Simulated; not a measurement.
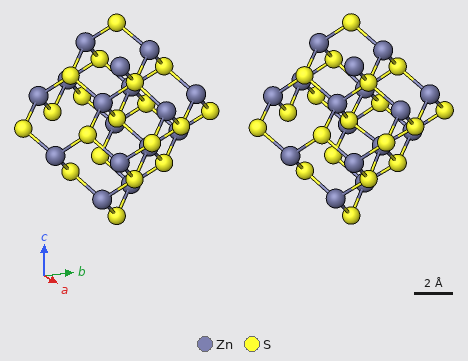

Two geometries of a defect cell of composition Zn₃₁S₃₂ (cell charge −1), drawn at one scale. One is the start of a relaxation, the other its converged end. The picture is a ball-and-stick view of the atoms within 5.8 Å of the atom that moves most (axes of the cell of the calculation (origin shifted)), seen slightly off an axis.

The calculation used an electronic-structure code, DFT, PBEsol, PAW, plane waves. (plane-wave cutoff 420 eV; k-point mesh 1 × 1 × 1; mesh shifted by (0.25, 0.25, 0.25); collinear spin; atoms relaxed in a fixed cell; force threshold 0.03 eV/Å; at most 80 steps)

Which geometry has the lower energy?

Answer. The right one is the relaxed one. After 4 accepted moves (5 points after the start) the energy has fallen by 0.644 eV per cell of the calculation. The largest force component goes from 0.77 to 0.0077 eV/Å. The line search rejected the trial step at point 4 of the run. The largest move is that of an S atom, 0.18 Å along [−2 −2 −3]. By element the largest moves are S 0.18 Å, Zn 0.13 Å. The lattice vectors keep their values. Among the contacts that change: S–Zn 2.362 → 2.275 Å, S–Zn 2.278 → 2.351 Å, S–Zn 2.260 → 2.322 Å, S–Zn 2.333 → 2.275 Å. Among the angles between lasting bonds that change: S–Zn–S 107.9° → 115.9°, S–Zn–S 109.0° → 115.9°, S–Zn–S 110.0° → 115.9°.

Limits of the set-up: the cell is charged, on a uniform background, and energies carry no finite-size correction.

Time and hardware: the PBEsol relaxation behind this (63 atoms in its input) took 9.4 s on one NVIDIA H100 GPU, with 4 threads of AMD EPYC 7R13. Command: `dft run in.yaml --threads 4 --pin off --max-ram 42750MiB --runs-dir r --events-out ev --progress --plain --backend cuda --devices 0, --max-vram 37GiB`. The host was shared, so the time is rough. The program was a development build.
